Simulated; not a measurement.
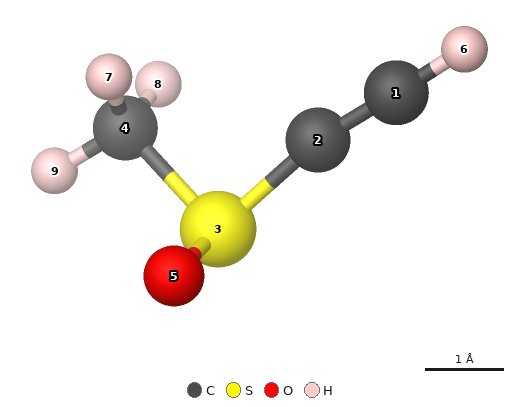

This is the input geometry for a relaxation of C3H4OS. Style: ball-and-stick. Shown at a tilt.

The start comes from PBE-D4/def2-SVP.

The calculation used RKS PBE0-D4/def2-TZVP.

Input
```yaml
crystal:
  periodic: [false, false, false]
  atoms:
    - {symbol: C, position_ang: [-2.203127, 0.140888, 0.863724]}
    - {symbol: C, position_ang: [-1.158161, 0.336889, 0.250719]}
    - {symbol: S, position_ang: [0.224761, 0.923171, -0.684334]}
    - {symbol: C, position_ang: [1.200117, -0.639656, -0.509797]}
    - {symbol: O, position_ang: [0.958367, 1.985893, 0.097277]}
    - {symbol: H, position_ang: [-3.117199, -0.057101, 1.408996]}
    - {symbol: H, position_ang: [1.393172, -0.798486, 0.567242]}
    - {symbol: H, position_ang: [0.644135, -1.484639, -0.959320]}
    - {symbol: H, position_ang: [2.146535, -0.453060, -1.051506]}
basis:
  gaussian: {orbitals: def2-TZVP}
hamiltonian: {xc: pbe0, dispersion: d4}
relax: {f_tol: 0.005, max_steps: 150}
```

Where does the relaxation end?

Answer. The atom that moves furthest after the best rigid fit is H6 (0.10 Å). By element the largest moves are H 0.10 Å, C 0.06 Å, O 0.04 Å, S 0.02 Å. Some distances before and after: S3–C4 1.850 → 1.802 Å, C2–S3 1.769 → 1.730 Å, S3–O5 1.509 → 1.472 Å, C1–C2 1.227 → 1.203 Å. Among the angles between lasting bonds that change: C1–C2–S3 169.2° → 172.9°. The energy falls by 12.5 kJ/mol in 9 geometry steps. Largest force component: 1.5 eV/Å at the start, 0.0029 eV/Å at the end. The run took of the order of 70 core-seconds on a shared host.

The structure at the end:

```xyz
9

C    -2.1470    0.1228    0.8366
C    -1.1252    0.3833    0.2575
S     0.2337    0.9157   -0.6710
C     1.1631   -0.6176   -0.4887
O     0.9578    1.9585    0.0737
H    -3.0426   -0.1139    1.3632
H     1.3621   -0.7857    0.5691
H     0.5915   -1.4389   -0.9220
H     2.0950   -0.4703   -1.0354
```

After the run, drawn alike:

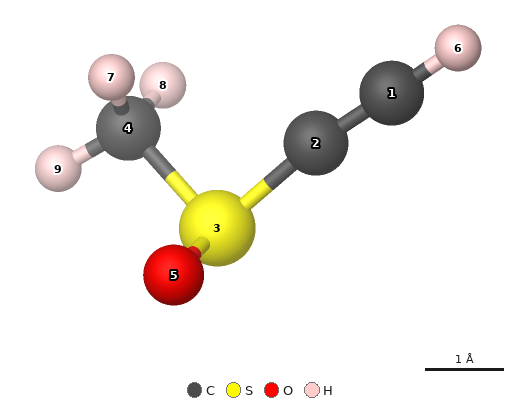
